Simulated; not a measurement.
**TiNbC2: from a guess to a relaxed structure**

The task: take a trial cell of TiNbC2 to zero force and stress.

Method: DFT PBE, scalar-relativistic, plane waves, PAW.

### 1 The structure to begin with

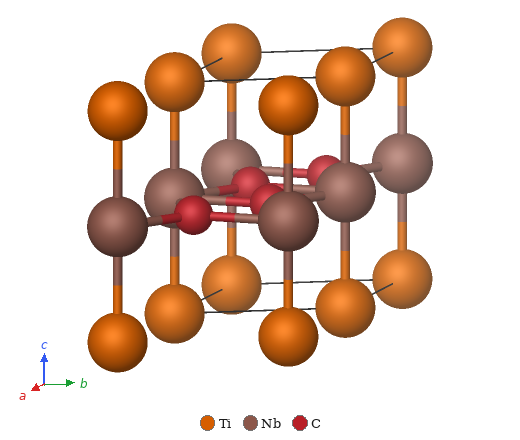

Start, viewed slightly off an axis; titanium orange, niobium brown, carbon red. 2×1×1 cells are drawn. Atoms on the faces are drawn again on the opposite ones.

As a file:

```
Ti Nb C
1.0
     3.68324    0.00000    0.00000
    -1.84162    3.18978    0.00000
     0.00000    0.00000    4.97875
Ti Nb C
1 1 2
Direct
  0.00000 0.00000 0.00000
  0.00000 0.00000 0.50000
  0.33333 0.66667 0.50000
  0.66667 0.33333 0.50000
```

A structure generator made this guess: random cell by space group and Wyckoff sites (P6/mmm, No. 191). Its size is a rough estimate.

### 2 Probe: one point on a coarse mesh

Contents of input.yaml:

```yaml
crystal:
  lattice:
    - [3.68324142, 0.0, 0.0]
    - [-1.84162071, 3.18978064, 0.0]
    - [0.0, 0.0, 4.97875156]
  atoms:
    - { symbol: Ti, position: [0.0, 0.0, 0.0] }
    - { symbol: Nb, position: [0.0, 0.0, 0.5] }
    - { symbol: C, position: [0.33333333, 0.66666667, 0.5] }
    - { symbol: C, position: [0.66666667, 0.33333333, 0.5] }
basis:
  ecutwfc: 420
kpoints:
  mp_grid: { grid: [6, 6, 4] }
hamiltonian:
  xc: pbe
scf:
  occupations: { method: gaussian, width: 0.1 }
  lower_state_search: "off"
output:
  forces: true
  stress: true
  eigenvalues: true
```

Launch:

```console
dft run input.yaml --threads 1 --pin off --max-ram 2560MiB --backend cpu --events-out ev --progress --plain --runs-dir out
```

Standard output (excerpt; [...] marks lines left out):

```text
[...]
SCF converged after 8 iterations
Free energy (F): -7545.141404 eV
[...]
E sigma→0 (E₀):  -7545.130217 eV
Entropy (-TS):   -0.022374 eV (-5.594 meV/atom)
Fermi energy:    11.720047 eV
[...]
--- Forces (eV/Å), atoms counted from 1 ---
  atom   1  Ti    -0.00000000     0.00000000     0.00000000
  atom   2  Nb    -0.00000000    -0.00000000     0.00000000
  atom   3  C      0.00000000     0.00000000     0.00000000
  atom   4  C      0.00000000    -0.00000000     0.00000000
[...]
--- Stress (GPa, compression-positive) ---
       17.310144       0.000000       0.000000
        0.000000      17.310144       0.000000
        0.000000       0.000000       4.753016
  P = ⅓ Tr σ = 13.1244 GPa (131.244 kbar)
--- Band table (eV; the first three rows and the last of 21) ---
  k-point 0: bands = ["-45.7080", "-42.4833", "-22.1565", "-22.0372", "-22.0372", "-18.7106", "-18.7106", "-18.6005", "-1.9987", "5.1007", "5.1007", "6.4747", "7.6891", "8.0568", "10.1674", "10.7685", "10.7685", "12.1538", "12.1538", "13.7967", "14.8329"]
[...]
```

It took 2.9 s on 1 thread of Intel Xeon Platinum 8259CL at 2.50GHz (Skylake/Cascade Lake), shared host; peak memory 0.4 GiB.

From the probe: pressure 13.1 GPa, largest force 0.00 eV/Å, gap on this mesh none (metal). A cheap, loose relaxation comes first.

### 3 A loose first relaxation

Changes to input.yaml since step 2:

```diff
@@ -23 +23,6 @@
   eigenvalues: true
+relax:
+  adjacent_minimum: "off"
+  f_tol: 0.04
+  max_steps: 70
+  cell: { stress_tol: 0.4 }
```

Launch:

```console
dft run input.yaml --threads 1 --pin off --max-ram 2560MiB --backend cpu --events-out ev --progress --plain --runs-dir out
```

Standard output:

```text
Warning: RAYON_NUM_THREADS=1 ignored (pool sized by the plan → 1); use --threads N
Engine: dft, x86_64-unknown-linux-gnu
Pseudopotentials: kind: paw
Pseudopotential: Ti, paw, valence charge 12, recommended cutoff 420 eV (normal), Ti.paw
Pseudopotential: Nb, paw, valence charge 13, recommended cutoff 420 eV (normal), Nb.paw
Pseudopotential: C, paw, valence charge 4, recommended cutoff 420 eV (normal), C.paw
Functional definition: PBE
  parameter kappa = 0.804
  parameter beta = 0.06672455060314922
  exchange = pbe_x(kappa = kappa, mu = beta*pi^2/3)
  correlation = pbe_c(beta = beta)
Crystal: 4 atoms, lattice volume = 58.494 Å³
Basis set: ecut = 420 eV, 1157 PW (Γ), exchange–correlation on 50×50×72 points (8 copies of the dense FFT grid, shifted against one another)
Bands: 21, of which v1, the nominal top of the filled ones, is band 17 counted from 1 (16 counted from 0)
Symmetry: 24 space group operations
Space group: P6/mmm (ITA 191), of the structure as read, at distance tolerance 3.9e-5 Å
k-points: 21 of 144
Non-local potential: Ti, projectors of the file, l = 0: 3, l = 1: 2, l = 2: 3, l = 3: 1
Non-local potential: Nb, projectors of the file, l = 0: 3, l = 1: 2, l = 2: 2, l = 3: 1
Non-local potential: C, projectors of the file, l = 0: 2, l = 1: 2, l = 2: 1
PAW form: soft (Blöchl's): semilocal exchange-correlation on the pseudo side does not see the compensation charge
PAW one-centre angular grid: Ti, 590 points (default); XC on 64 Gauss nodes
PAW one-centre angular grid: Nb, 590 points (default); XC on 64 Gauss nodes
PAW one-centre angular grid: C, 110 points (default); XC on 64 Gauss nodes
Initial density: superposition of atomic densities (neutral atoms: chi_scale 0, normalization atom), corrected by the library's trained network
Initial wavefunctions: pseudopotential atomic-orbital guess
Functional: x = pbe(κ = 0.804, μ = 0.2195149727645171), c = pbe(β = 0.06672455060314922)
SCF iter   1: F=—  HF=-7545.199886 eV  |F-HF|=—  |Δ(HF+E_count)|=         —  Δρ=2.00e-2  dr2=6.30e-1  ethr=1.77e-3  ⟨swp⟩=4.3  Hψ=1900  notcnv=0
preconditioner: auto → Kerker (q_TF=auto, 2.480 Å⁻¹)  [metal: Δε(μ)=0.040 eV  Ē_g=5.456 eV  σ=0.100 eV  W_gap=0.22  n_scr=20 (ndim 8)  ℏωp=20.0 eV  f_vac=0.000  D(μ)=4.41/eV (n_scr^D=52)]
SCF iter   2: F=—  HF=-7545.161711 eV  |F-HF|=—  |Δ(HF+E_count)|=   3.82e-2  Δρ=1.03e-2  dr2=1.83e-1  ethr=1.77e-3  ⟨swp⟩=1.0  Hψ=609  notcnv=0
SCF iter   3: F=—  HF=-7545.142876 eV  |F-HF|=—  |Δ(HF+E_count)|=   1.88e-2  Δρ=1.98e-3  dr2=9.18e-3  ethr=5.56e-4  ⟨swp⟩=1.7  Hψ=470  notcnv=0
SCF iter   4: F=—  HF=-7545.141407 eV  |F-HF|=—  |Δ(HF+E_count)|=   1.47e-3  Δρ=5.17e-4  dr2=2.18e-4  ethr=2.78e-5  ⟨swp⟩=1.8  Hψ=495  notcnv=0
SCF iter   5: F=—  HF=-7545.141395 eV  |F-HF|=—  |Δ(HF+E_count)|=   1.20e-5  Δρ=1.20e-4  dr2=1.05e-5  ethr=6.60e-7  ⟨swp⟩=2.0  Hψ=534  notcnv=0
SCF iter   6: F=—  HF=-7545.141404 eV  |F-HF|=—  |Δ(HF+E_count)|=   9.68e-6  Δρ=6.35e-5  dr2=4.05e-6  ethr=3.19e-8  ⟨swp⟩=2.0  Hψ=591  notcnv=0
SCF iter   7: F=—  HF=-7545.141404 eV  |F-HF|=—  |Δ(HF+E_count)|=   1.96e-7  Δρ=1.38e-5  dr2=2.58e-7  ethr=1.23e-8  ⟨swp⟩=1.5  Hψ=455  notcnv=0
SCF iter   8: F=-7545.141404 eV  HF=-7545.141404 eV  |F-HF|=3.65e-9  |Δ(HF+E_count)|=   1.21e-8  Δρ=3.38e-6  dr2=7.39e-9  ethr=3.03e-10  ⟨swp⟩=4.1  Hψ=1405  notcnv=0
SCF 1 converged in 8 iterations: F = -7545.141404 eV  dr2 = 7.39e-9
relax step   1: F+E_penalty+E_count = -7545.14140411 eV  Δ(F+E_penalty+E_count) = +0.000e0 eV  max|allowed force component| = 1.480e-15 eV/Å  Δτ_max = 0.0000 Å  P = +13.124 GPa  Ω = 58.494 Å³  (8 SCF iters, dr2 threshold 1.00e-7 eV, accepted)
Crystal: 4 atoms, lattice volume = 63.192 Å³
Basis set: ecut = 420 eV, 1253 PW (Γ), exchange–correlation on 50×50×72 points (8 copies of the dense FFT grid, shifted against one another)
Initial density: handed on by an earlier stage of this run
Initial wavefunctions: those handed on with the density
iter 1 solved again at ethr=3.49e-4 eV; its pass at ethr=3.10e-3 eV (dr2=1.15e-1 eV) is discarded
SCF iter   1: F=—  HF=-7545.367819 eV  |F-HF|=—  |Δ(HF+E_count)|=         —  Δρ=9.70e-3  dr2=1.16e-1  ethr=3.49e-4  ⟨swp⟩=1.0  Hψ=2644  notcnv=0
preconditioner: auto → Kerker (q_TF=auto, 2.448 Å⁻¹)  [metal: Δε(μ)=0.047 eV  Ē_g=4.944 eV  σ=0.100 eV  W_gap=0.25  n_scr=20 (ndim 8)  ℏωp=19.3 eV  f_vac=0.000  D(μ)=4.89/eV (n_scr^D=54)]
SCF iter   2: F=—  HF=-7545.355326 eV  |F-HF|=—  |Δ(HF+E_count)|=   1.25e-2  Δρ=4.41e-3  dr2=2.65e-2  ethr=3.49e-4  ⟨swp⟩=1.1  Hψ=445  notcnv=0
SCF iter   3: F=—  HF=-7545.351104 eV  |F-HF|=—  |Δ(HF+E_count)|=   4.22e-3  Δρ=8.79e-4  dr2=7.83e-4  ethr=8.04e-5  ⟨swp⟩=2.0  Hψ=523  notcnv=0
SCF iter   4: F=—  HF=-7545.350942 eV  |F-HF|=—  |Δ(HF+E_count)|=   1.62e-4  Δρ=3.37e-4  dr2=9.75e-5  ethr=2.37e-6  ⟨swp⟩=2.0  Hψ=560  notcnv=0
SCF iter   5: F=—  HF=-7545.350941 eV  |F-HF|=—  |Δ(HF+E_count)|=   8.11e-7  Δρ=8.48e-5  dr2=4.67e-6  ethr=2.96e-7  ⟨swp⟩=2.3  Hψ=593  notcnv=0
SCF iter   6: F=—  HF=-7545.350943 eV  |F-HF|=—  |Δ(HF+E_count)|=   1.27e-6  Δρ=2.89e-5  dr2=5.09e-7  ethr=1.21e-9  ⟨swp⟩=5.9  Hψ=2048  notcnv=0
SCF iter   7: F=-7545.350943 eV  HF=-7545.350943 eV  |F-HF|=3.27e-8  |Δ(HF+E_count)|=   1.09e-7  Δρ=8.60e-6  dr2=5.30e-8  ethr=1.21e-9  ⟨swp⟩=5.0  Hψ=1831  notcnv=0
SCF 2 converged in 7 iterations: F = -7545.350943 eV  dr2 = 5.30e-8
relax step   2: F+E_penalty+E_count = -7545.35094282 eV  Δ(F+E_penalty+E_count) = -2.095e-1 eV  max|allowed force component| = 1.036e-15 eV/Å  Δτ_max = 0.0000 Å  P = +0.952 GPa  Ω = 63.192 Å³  energy of the carried Pulay correction = -4.971e-3 eV  (7 SCF iters, dr2 threshold 4.00e-7 eV, accepted)
Crystal: 4 atoms, lattice volume = 63.472 Å³
iter 1 solved again at ethr=3.98e-6 eV; its pass at ethr=3.10e-3 eV (dr2=1.31e-3 eV) is discarded
SCF iter   1: F=—  HF=-7545.354066 eV  |F-HF|=—  |Δ(HF+E_count)|=         —  Δρ=1.22e-3  dr2=1.48e-3  ethr=3.98e-6  ⟨swp⟩=2.0  Hψ=2463  notcnv=0
preconditioner: auto → Kerker (q_TF=auto, 2.447 Å⁻¹)  [metal: Δε(μ)=0.050 eV  Ē_g=4.998 eV  σ=0.100 eV  W_gap=0.27  n_scr=20 (ndim 8)  ℏωp=19.2 eV  f_vac=0.000  D(μ)=4.31/eV (n_scr^D=40)]
SCF iter   2: F=—  HF=-7545.353845 eV  |F-HF|=—  |Δ(HF+E_count)|=   2.21e-4  Δρ=5.41e-4  dr2=2.96e-4  ethr=3.98e-6  ⟨swp⟩=2.0  Hψ=552  notcnv=0
SCF iter   3: F=—  HF=-7545.353796 eV  |F-HF|=—  |Δ(HF+E_count)|=   4.89e-5  Δρ=1.44e-4  dr2=1.76e-5  ethr=8.98e-7  ⟨swp⟩=2.0  Hψ=499  notcnv=0
SCF iter   4: F=—  HF=-7545.353792 eV  |F-HF|=—  |Δ(HF+E_count)|=   4.06e-6  Δρ=4.84e-5  dr2=2.09e-6  ethr=5.32e-8  ⟨swp⟩=2.2  Hψ=568  notcnv=0
iter 5 did not close the SCF: its close was put off for the readings that it lacked (scf_convergence_deferred on its scf_iter line)
SCF iter   5: F=-7545.353791 eV  HF=-7545.353792 eV  |F-HF|=2.12e-7  |Δ(HF+E_count)|=   1.70e-7  Δρ=1.50e-5  dr2=3.40e-7  ethr=6.32e-9  ⟨swp⟩=2.4  Hψ=642  notcnv=0
SCF iter   6: F=-7545.353792 eV  HF=-7545.353792 eV  |F-HF|=6.99e-9  |Δ(HF+E_count)|=  1.98e-10  Δρ=5.04e-6  dr2=1.85e-8  ethr=1.03e-9  ⟨swp⟩=2.6  Hψ=1411  notcnv=0
SCF 3 converged in 6 iterations: F = -7545.353792 eV  dr2 = 1.85e-8
relax step   3: F+E_penalty+E_count = -7545.35379161 eV  Δ(F+E_penalty+E_count) = -2.849e-3 eV  max|allowed force component| = 5.551e-16 eV/Å  Δτ_max = 0.0000 Å  P = +0.076 GPa  Ω = 63.472 Å³  energy of the carried Pulay correction = -5.275e-3 eV  (6 SCF iters, dr2 threshold 4.00e-7 eV, accepted)
Crystal: 4 atoms, lattice volume = 63.346 Å³
Basis set: ecut = 420 eV, 1241 PW (Γ), exchange–correlation on 50×50×72 points (8 copies of the dense FFT grid, shifted against one another)
iter 1 solved again at ethr=1.51e-6 eV; its pass at ethr=3.10e-3 eV (dr2=4.98e-4 eV) is discarded
SCF iter   1: F=—  HF=-7545.354501 eV  |F-HF|=—  |Δ(HF+E_count)|=         —  Δρ=7.58e-4  dr2=5.93e-4  ethr=1.51e-6  ⟨swp⟩=2.0  Hψ=2453  notcnv=0
preconditioner: auto → Kerker (q_TF=auto, 2.447 Å⁻¹)  [metal: Δε(μ)=0.062 eV  Ē_g=5.010 eV  σ=0.100 eV  W_gap=0.34  n_scr=20 (ndim 8)  ℏωp=19.2 eV  f_vac=0.000  D(μ)=4.14/eV (n_scr^D=40)]
SCF iter   2: F=—  HF=-7545.354412 eV  |F-HF|=—  |Δ(HF+E_count)|=   8.98e-5  Δρ=3.66e-4  dr2=1.23e-4  ethr=1.51e-6  ⟨swp⟩=2.0  Hψ=559  notcnv=0
SCF iter   3: F=—  HF=-7545.354380 eV  |F-HF|=—  |Δ(HF+E_count)|=   3.16e-5  Δρ=1.25e-4  dr2=1.77e-5  ethr=3.74e-7  ⟨swp⟩=1.9  Hψ=487  notcnv=0
SCF iter   4: F=—  HF=-7545.354375 eV  |F-HF|=—  |Δ(HF+E_count)|=   4.50e-6  Δρ=3.34e-5  dr2=1.52e-6  ethr=5.35e-8  ⟨swp⟩=1.9  Hψ=502  notcnv=0
iter 5 did not close the SCF: its close was put off for the readings that it lacked (scf_convergence_deferred on its scf_iter line)
SCF iter   5: F=-7545.354375 eV  HF=-7545.354375 eV  |F-HF|=9.64e-8  |Δ(HF+E_count)|=   2.12e-7  Δρ=1.28e-5  dr2=1.49e-7  ethr=4.60e-9  ⟨swp⟩=2.2  Hψ=640  notcnv=0
SCF iter   6: F=-7545.354375 eV  HF=-7545.354375 eV  |F-HF|=2.19e-9  |Δ(HF+E_count)|=   1.10e-9  Δρ=3.66e-6  dr2=8.17e-9  ethr=4.51e-10  ⟨swp⟩=2.2  Hψ=1477  notcnv=0
SCF 4 converged in 6 iterations: F = -7545.354375 eV  dr2 = 8.17e-9
relax step   4: F+E_penalty+E_count = -7545.35437527 eV  Δ(F+E_penalty+E_count) = -5.837e-4 eV  max|allowed force component| = 1.147e-15 eV/Å  Δτ_max = 0.0000 Å  P = +0.030 GPa  Ω = 63.346 Å³  energy of the carried Pulay correction = -5.168e-3 eV  (6 SCF iters, dr2 threshold 4.00e-7 eV, accepted)
Basis set: ecut = 420 eV, 1241 PW (Γ), exchange–correlation on 54×54×72 points (8 copies of the dense FFT grid, shifted against one another)
Initial wavefunctions: pseudopotential atomic-orbital guess (no wavefunctions were taken with the density)
iter 1 solved again at ethr=6.80e-8 eV; its pass at ethr=3.10e-3 eV (dr2=2.24e-5 eV) is discarded
SCF iter   1: F=—  HF=-7545.361465 eV  |F-HF|=—  |Δ(HF+E_count)|=         —  Δρ=3.69e-4  dr2=1.66e-5  ethr=6.80e-8  ⟨swp⟩=3.1  Hψ=3023  notcnv=0
preconditioner: auto → Kerker (q_TF=auto, 2.447 Å⁻¹)  [metal: Δε(μ)=0.068 eV  Ē_g=5.013 eV  σ=0.100 eV  W_gap=0.37  n_scr=20 (ndim 8)  ℏωp=19.2 eV  f_vac=0.000  D(μ)=4.11/eV (n_scr^D=40)]
SCF iter   2: F=—  HF=-7545.361585 eV  |F-HF|=—  |Δ(HF+E_count)|=   1.20e-4  Δρ=1.90e-4  dr2=3.32e-6  ethr=5.03e-8  ⟨swp⟩=2.0  Hψ=594  notcnv=0
SCF iter   3: F=—  HF=-7545.361631 eV  |F-HF|=—  |Δ(HF+E_count)|=   4.62e-5  Δρ=2.76e-5  dr2=8.23e-8  ethr=1.01e-8  ⟨swp⟩=2.0  Hψ=608  notcnv=0
SCF iter   4: F=—  HF=-7545.361632 eV  |F-HF|=—  |Δ(HF+E_count)|=   5.91e-7  Δρ=5.85e-6  dr2=6.12e-9  ethr=2.49e-10  ⟨swp⟩=2.0  Hψ=600  notcnv=0
iter 5 did not close the SCF: its close was put off for the readings that it lacked (scf_convergence_deferred on its scf_iter line)
SCF iter   5: F=-7545.361632 eV  HF=-7545.361632 eV  |F-HF|=5.91e-11  |Δ(HF+E_count)|=   1.36e-8  Δρ=4.09e-7  dr2=1.21e-10  ethr=1.86e-11  ⟨swp⟩=2.0  Hψ=592  notcnv=0
SCF iter   6: F=-7545.361632 eV  HF=-7545.361632 eV  |F-HF|=7.28e-12  |Δ(HF+E_count)|=  2.18e-11  Δρ=1.21e-7  dr2=1.04e-11  ethr=1.00e-12  ⟨swp⟩=2.0  Hψ=1287  notcnv=0
SCF 5 converged in 6 iterations: F = -7545.361632 eV  dr2 = 1.04e-11
relax step   5: F+E_penalty+E_count = -7545.36163192 eV  Δ(F+E_penalty+E_count) = -7.257e-3 eV  max|allowed force component| = 9.992e-16 eV/Å  Δτ_max = 0.0000 Å  P = +0.165 GPa  Ω = 63.346 Å³  stress off target by 1.82e-1 GPa  SCF on the basis re-selected at this cell (its energy is not comparable with the rows above)  (6 SCF iters)
basis re-selected at this cell: Δ(F+E_penalty+E_count) = -7.257e-3 eV, ΔP = +0.135 GPa vs the last step (what re-selecting the basis moved, of the pressure what is left beyond the Pulay correction that the steps carried, after the strain that the cell walked since its last selection, with what the two solves' SCF thresholds leave and, on support functions, any second-order correction that the steps lacked; it is no measure of the basis error at this ecutwfc). The dense FFT grid was sized anew with the basis: this SCF ran on 27×27×36 points, the steps before it on 25×25×36, so part of this shift can come from that change (see relax.cell in the input reference). This SCF's stress stands 1.82e-1 GPa from its target on what of the cell is left free (relax.cell.stress_tol is 4.00e-1 GPa) and its largest allowed force component is 9.99e-16 eV/Å (relax.f_tol is 4.00e-2 eV/Å): within both
SCF converged after 6 iterations
Free energy (F): -7545.361632 eV
Harris-Foulkes:  -7545.361632 eV  (|F-HF|=7.28e-12)
Internal energy: -7545.341073 eV  (E = F + TS)
E sigma→0 (E₀):  -7545.351353 eV
Entropy (-TS):   -0.020559 eV (-5.140 meV/atom)
Fermi energy:    10.598374 eV
--- Per-component energies (eV) ---
  E_band       = -333.845310
  E_kinetic    = 832.992166
  E_local      = -2355.665346  (includes V_loc(G=0)·N_el)
  E_nonlocal   = 188.037216
  E_hartree    = 869.988204
  E_xc         = -364.525939
  E_vxc        = -447.868917  (∫ρ·V_xc dr)
  E_paw        = -4318.686864  (= ΣΔE_a)
  E_vpaw       = -291.317106  (= ΣTr[D̂ρ^β])
  E_aug_tail   = 0.000144  (compensation charges beyond the density's cutoff)
  E_ewald      = -2397.480655
  E_smearing   = -0.020559  (= −TS)
  E_closure    = 0.000000  (closes the sum)
  Σ components = -7545.361632   (vs F -7545.361632, Δ=0.00e0)
--- Forces (eV/Å), atoms counted from 1 ---
  atom   1  Ti    -0.00000000    -0.00000000     0.00000000
  atom   2  Nb    -0.00000000    -0.00000000     0.00000000
  atom   3  C     -0.00000000     0.00000000     0.00000000
  atom   4  C      0.00000000    -0.00000000    -0.00000000
  max |Σ_I F_I| component: 1.48e-16 eV/Å
--- Stress (GPa, compression-positive) ---
        0.181907       0.000000       0.000000
        0.000000       0.181907      -0.000000
        0.000000      -0.000000       0.131194
  P = ⅓ Tr σ = 0.1650 GPa (1.650 kbar)
--- Band table (eV; the first three rows and the last of 21) ---
  k-point 0: bands = ["-46.9273", "-43.8118", "-23.3113", "-23.2688", "-23.2688", "-19.9592", "-19.9592", "-19.9305", "-2.5822", "4.6081", "4.6081", "5.0175", "6.9337", "7.1065", "9.1496", "9.5985", "9.5985", "10.9865", "10.9865", "12.5000", "13.1461"]
  k-point 1: bands = ["-46.9250", "-43.8163", "-23.2675", "-23.2675", "-23.2112", "-20.0664", "-19.9616", "-19.9616", "-2.5542", "4.6218", "4.6218", "5.0255", "5.9320", "8.5456", "9.8424", "10.0166", "10.0166", "10.9189", "10.9189", "12.4266", "12.6046"]
  k-point 2: bands = ["-46.9228", "-43.8207", "-23.2663", "-23.2663", "-23.1025", "-20.2106", "-19.9640", "-19.9640", "-2.5259", "4.6358", "4.6358", "5.0336", "5.5028", "10.2093", "10.4252", "10.8524", "10.8524", "11.0326", "11.0326", "11.3176", "11.3176"]
  k-point 20: bands = ["-46.9205", "-43.8113", "-23.2856", "-23.2856", "-23.0986", "-20.1933", "-20.0908", "-20.0908", "0.5086", "0.5086", "4.9559", "7.0399", "7.0399", "9.5793", "9.5793", "11.0133", "11.0509", "11.0509", "11.1126", "11.2061", "11.2061"]
--- Relaxed structure (4 steps of the walk, 4 accepted, 1 SCFs on fresh bases) ---
  F+E_penalty+E_count = -7545.36163192 eV   max|allowed force component| = 9.992e-16 eV/Å   (the final SCF, on the basis selected at the relaxed cell)
  cell:  # Å, volume = 63.3460 Å³
    - [3.810023720913848, 0.0, 0.0]
    - [-1.905011860456924, 3.2995773313327046, 0.0]
    - [0.0, 0.0, 5.038871961581281]
  atoms:
    - { symbol: Ti, position: [-4.015529193862485e-35, 1.8113439408739838e-34, 0.0] }
    - { symbol: Nb, position: [-2.0655639941822552e-34, -2.2138648166237583e-34, 0.49999999999999994] }
    - { symbol: C, position: [0.33333333333333326, 0.6666666666666665, 0.49999999999999994] }
    - { symbol: C, position: [0.6666666666666665, 0.33333333333333326, 0.49999999999999994] }
```

It took 14 s on 1 thread of Intel Xeon Platinum 8259CL at 2.50GHz (Skylake/Cascade Lake), shared host; peak memory 0.41 GiB.

The steps of the relaxation:

| step | energy from step 1 (eV/cell) | largest force component (eV/Å) | pressure (GPa) | volume (Å³) |
| --- | --- | --- | --- | --- |
| 1 | 0.0000 | 0.0000 | 13.12 | 58.49 |
| 2 | -0.2095 | 0.0000 | 0.95 | 63.19 |
| 3 | -0.2124 | 0.0000 | 0.08 | 63.47 |
| 4 | -0.2130 | 0.0000 | 0.03 | 63.35 |
| 5 | -0.2202 | 0.0000 | 0.17 | 63.35 |

Step 1 is the start. Step 5 repeats the geometry before it on a plane-wave basis chosen anew for that cell, so its energy need not be comparable with the rows above.

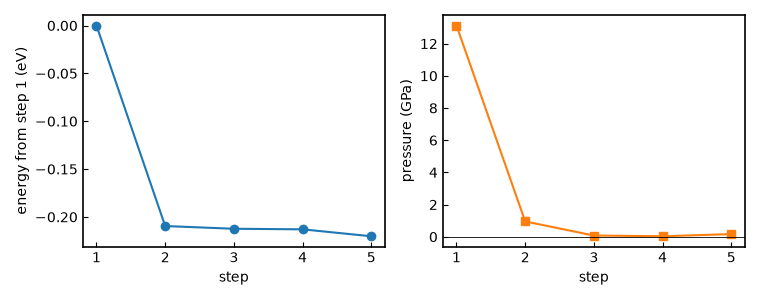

Energy and pressure along the relaxation.

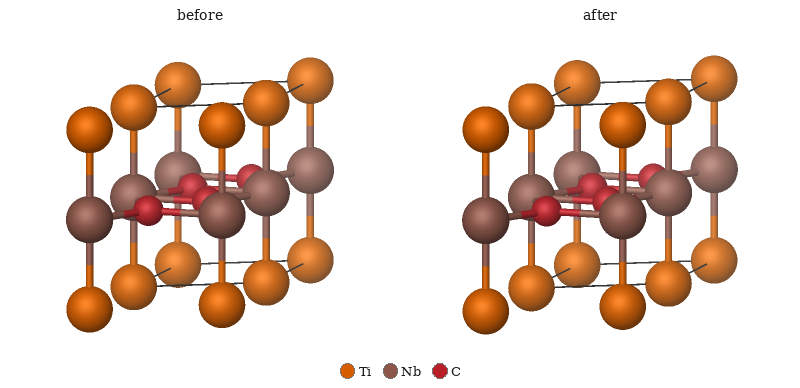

The structure before (left) and after (right) the relaxation, drawn at the same scale.

|  | before | after | change |
| --- | --- | --- | --- |
| a (Å) | 3.683 | 3.810 | +3.4 % |
| b (Å) | 3.683 | 3.810 | +3.4 % |
| c (Å) | 4.979 | 5.039 | +1.2 % |
| volume (Å³/atom) | 14.62 | 15.84 | +8.3 % |
| shortest distance (Å) | 2.127 | 2.200 | +3.4 % |
| space group (0.01 Å) | P6/mmm | P6/mmm | same |

The run keeps the 24 symmetry operations of the start, so it could not have lowered the symmetry.

(Part 1 of 2 ends here.)
